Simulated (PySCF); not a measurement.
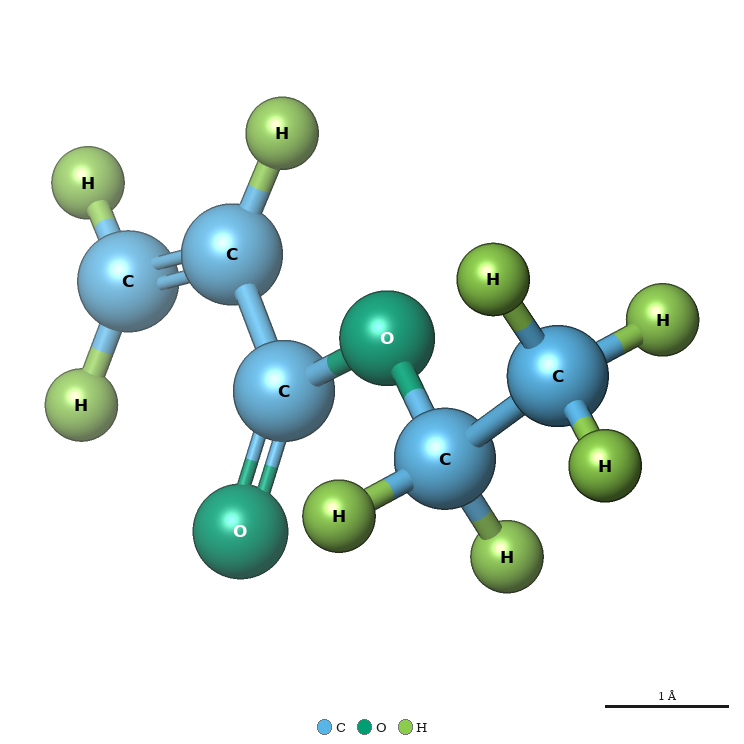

Depth is shown by fading: the farther an atom, the more it takes the colour of the background. Computed geometry: PBE0-D3(BJ)/def2-SVP optimisation. No frequency run is at hand to confirm it as a minimum. Masses are those of the most abundant isotopes; constants are for the rigid equilibrium geometry.

What kind of rotor is it, and what are its rotational constants in cm⁻¹?

Answer. An asymmetric top (Cs): A = 0.276, B = 0.0456, C = 0.0397 cm⁻¹. Ray's parameter κ is −0.95, close to the prolate limit.

Timing: the PBE0-D3(BJ)/def2-SVP geometry optimisation behind this (15 atoms in its input) took 23 s on one thread (processor not recorded).
